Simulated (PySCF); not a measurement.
## Electronic structure of C$_{5}$H$_{7}$FO$_{3}$ (SMILES O=C1OCC[C@H](CF)O1) in real space

```csv
atom,x (Å),y (Å),z (Å)
O,-1.5043,2.8216,-0.0261
C,-1.1025,1.6997,-0.0179
O,-1.8866,0.6950,0.3689
C,-1.3533,-0.6142,0.5260
C,-0.3836,-0.9340,-0.6037
C,0.6951,0.1483,-0.6352
C,1.8449,-0.0958,0.3522
F,1.3999,-0.4433,1.6000
O,0.1541,1.4508,-0.4224
H,-0.8618,-0.6852,1.5011
H,-2.2183,-1.2806,0.5137
H,-0.9261,-0.9342,-1.5513
H,0.0689,-1.9124,-0.4518
H,1.1591,0.1953,-1.6305
H,2.4725,-0.9206,0.0016
H,2.4343,0.8184,0.4640
```

Geometry: GFN2-xTB, NEB image 0 of 0 to 8.

These are results of PySCF, PBE0/pcSseg-1, SCF density, gas phase, non-relativistic, not measurements.

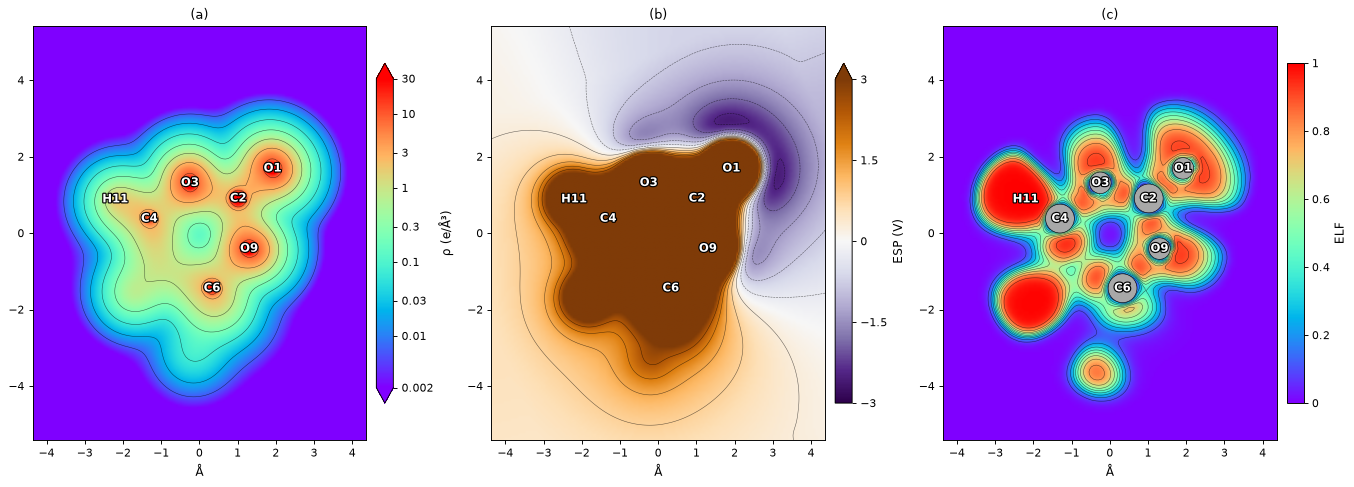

Figure 1. (a) total electron density; (b) electrostatic potential; (c) electron localisation function on the plane of atoms O3, C2 and O9. Grey discs cover the atomic cores in the ELF map.

> What do the fields say about this system?

Atoms in the plane: O, C and H. C–O (1.19 Å): ρ at the midpoint is about 3.4 e/Å³; the ELF peaks at about 0.85 between the atoms: a short, multiple covalent bond. C–H (1.09 Å): the density is about 2.1 e/Å³ at the midpoint; the ELF climbs to about 1 towards the hydrogen, as it does in any bond to H; a covalent bond by its length. C–O (1.33 Å): ρ is about 2.5 e/Å³ halfway; the ELF peaks at about 0.90 between the atoms; a shared but strongly polarised pair. The ELF also peaks beside O9, O1 and O3, away from the bonds: lone-pair regions. In this plane, outside the dense part of the molecule, the potential is most negative (−2.6 V) near O1.

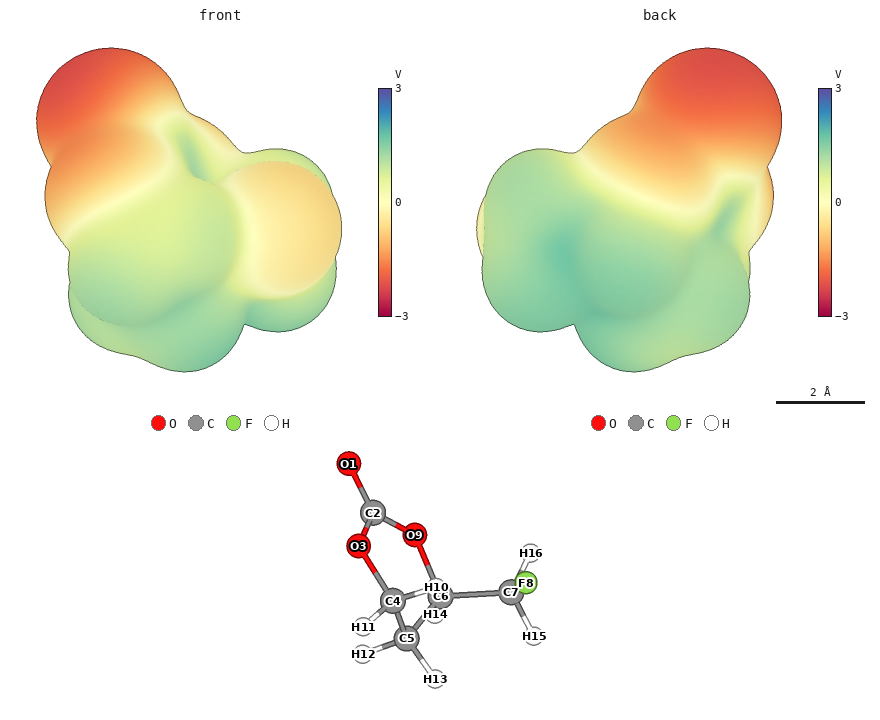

Figure 2. The electrostatic potential painted on the density surface at 0.002 e/bohr³, seen from the front and from behind; the colour scale runs from red (negative) to blue (positive). The bare structure is drawn below in the same view.

> Where is the surface potential most negative and most positive?

The most negative region (about −2.1 V, or −48 kcal/mol for a unit charge) lies over O1, the most positive (about +1.6 V, or +37 kcal/mol for a unit charge) over C6, C7, H14 and H15. O1 is a likely acceptor of a hydrogen bond.

> How polar is the molecule by this calculation?

Its dipole moment is 6.30 D.

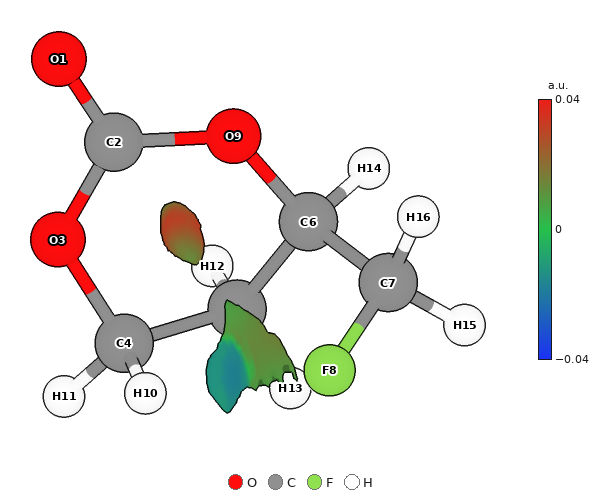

Figure 3. Non-covalent interaction (NCI) plot: the surface where the reduced density gradient is 0.6, for densities under 0.05 a.u., coloured by sign(λ₂)ρ; seen at a tilt.

> Identify the weak interactions.

Between H10 and C4 on one side and F8 on the other: a weak contact, attractive (blue-green) on one side and crowded (olive to red) on the other; inside the ring or cage of C2, O3, C4, C5, C6 and O9: steric crowding (red).

The PBE0/pcSseg-1 NMR shielding run behind this (16 atoms in its input) took 35 s (wall time) on one thread of Arm Neoverse V1, with a peak memory of 1 GiB. The host was shared with other jobs, which can slow a run.
